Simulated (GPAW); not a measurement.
# NaCl: electron bands

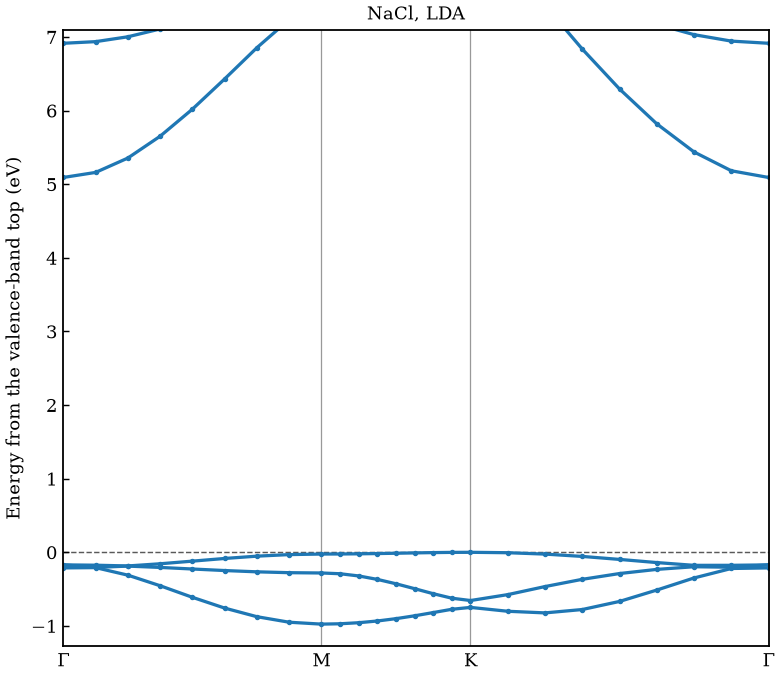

A single layer of NaCl with a hexagonal cell, flat; a = 4.414 Å in the plane. The bands below were taken from an LDA calculation by GPAW (a plane-wave cutoff of 450 eV). Dots are the computed points. Zero is the top of the valence band.

Along this path the valence-band top lies at K and the conduction-band bottom at Γ. That makes an indirect gap of 5.09 eV. Vertical transitions start at 5.26 eV, at Γ. The uppermost set of filled bands, three in number, spans 1.0 eV on these lines. Gaps from LDA tend to fall short of measured ones, often by a third or more.

| point | highest filled (eV) | lowest empty (eV) | difference (eV) |
| --- | --- | --- | --- |
| Γ | −0.17 | 5.09 | 5.26 |
| M | −0.02 | 7.42 | 7.45 |
| K | 0.00 | 8.39 | 8.39 |

Some of these levels lie outside the frame of the plot.

Measured cost of this study's runs, whether or not they are used above (GPAW, LDA, NaCl, 2 atoms, cutoff 450 eV), all on 4 MPI ranks of Arm Neoverse V2, shared host:

| run | k-mesh | wall time |
| --- | --- | --- |
| SCF | 9×9×1 | 4.5 s |
| bands | – | 7.1 s |

Each time is that of one step. Some steps read the files of earlier runs, which need not all be listed here.
